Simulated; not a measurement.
# States layer by layer in S/Mo(100)

The density of states of S/Mo(100), projected onto the atoms of each layer (PBE, 6 × 6 k-points in the plane). Symbols along the top name the layers, the dashed line is the Fermi level. The brightest or darkest 1 % of values share one colour.

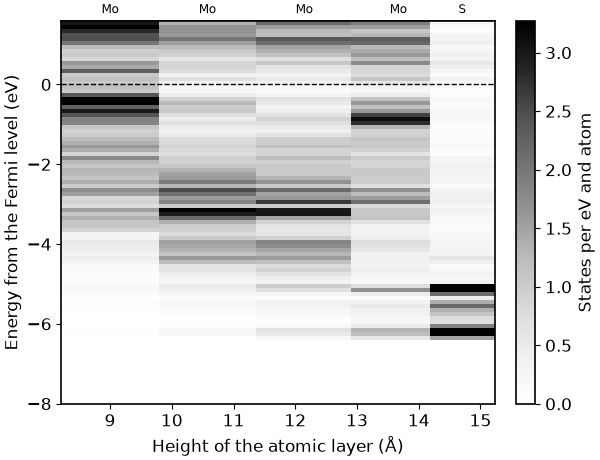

The filled S states in this window gather around −5.4 eV: 55 % of them lie within 0.75 eV of it. Within 1 eV of the Fermi level the Mo layer at 9.0 Å has the most states, 1.78 per eV and atom, and the S layer at 14.7 Å the fewest, 0.23. There is one S atom to 19.8 Å² of surface. S sits on the upper face alone, in hollows; whether it would rather sit elsewhere isn't told here. The lower face is bare. Only some of the empty bands were computed, so the map stops below the last of them and may lack states near its top.

Measured cost: 3.6 min on 4 threads of Arm Neoverse V1, shared host (relaxation of atoms and DOS, PBE, Mo8S, 18 atoms, k-mesh 6×6×1, cutoff 420 eV).
